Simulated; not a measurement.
# N on the Na(110) surface

N atoms on one face of a Na(110) slab of six planes, one for every two atoms of the outermost plane. The atoms were relaxed with PBE with D3(BJ) dispersion. Deeper planes are drawn paler.

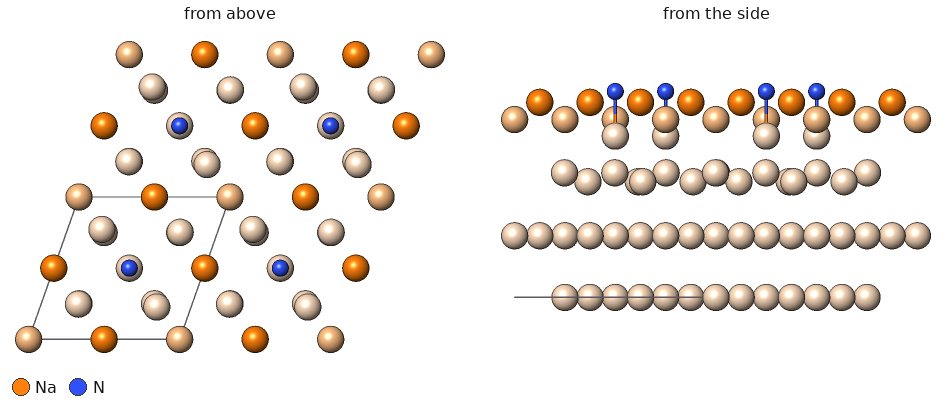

Each N sits on top of one atom, 0.53 Å above the outermost plane of Na, with N–Na distances of 2.16 Å. Whether another site would be lower in energy isn't told by this run.

Run time: 4.9 min on 4 threads of Arm Neoverse V1, shared host (relaxation of atoms and DOS, PBE-D3(BJ), Na16N, 17 atoms, k-mesh 5×5×1, cutoff 420 eV).
